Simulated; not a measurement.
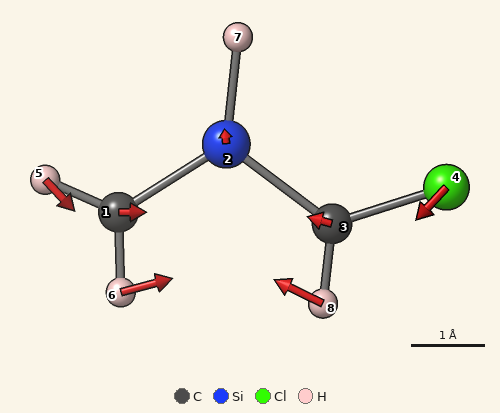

A relaxation of C2H4ClSi (charge +1). The starting structure is drawn; red arrows show the displacements, 10 times their true length. The two geometries are superimposed by the best rigid fit.

A ball-and-stick model, seen face on.



The calculation used an electronic-structure code, RKS PBE0-D4/def2-TZVP. Settings: force threshold 0.005 eV/Å; at most 200 steps.

> What did the optimiser do to the structure, and how much energy did it gain?

The largest moves after the best rigid fit, 0.076 Å, are those of H6 and H8. Largest moves by element: H 0.076 Å, Cl 0.064 Å, C 0.040 Å, Si 0.022 Å. Some distances before and after: C3–Cl4 1.661 → 1.637 Å, C1–Si2 1.764 → 1.740 Å, Si2–C3 1.824 → 1.805 Å, C3–H8 1.109 → 1.090 Å. Among the angles between lasting bonds that change: C1–Si2–C3 110.9° → 108.5°. Over 6 accepted moves (7 points after the start) the energy falls by 4.46 kJ/mol. The largest force component goes from 0.71 to 0.0035 eV/Å. The line search rejected the trial step at point 4 of the run, counted from 0. Cost: 13 s on 2 threads of AMD EPYC 9B45 (shared host).
